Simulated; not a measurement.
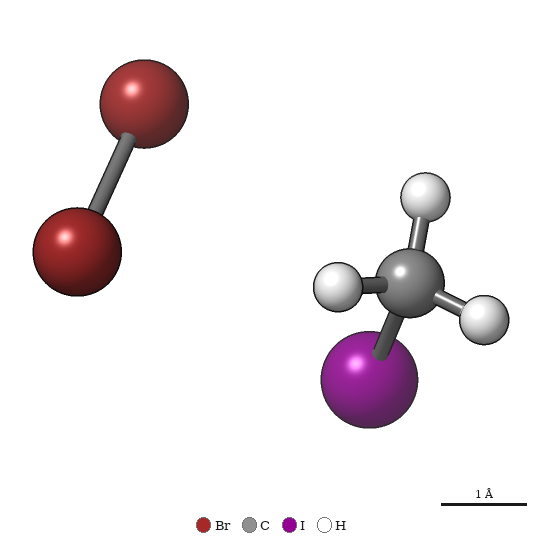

The picture shows a molecular structure as a ball-and-stick model. Every bond is drawn as one stick, whatever its order.

Computed geometry: PBE0-D4/def2-TZVP optimisation.

Identify the structure.

The species is CH3Br2I. Its SMILES string is `BrBr.CI`. Judged by distances it falls into 2 fragments: Br2, CH3I. It has no ring. Among its groups: C–I bond. This geometry has C1 symmetry. Coordination: 1 C tetrahedral.

The PBE0-D4/def2-TZVP relaxation behind this took 15 s of wall time on one NVIDIA H100 GPU, with 3 threads (processor not recorded). Shared GPU; development build.
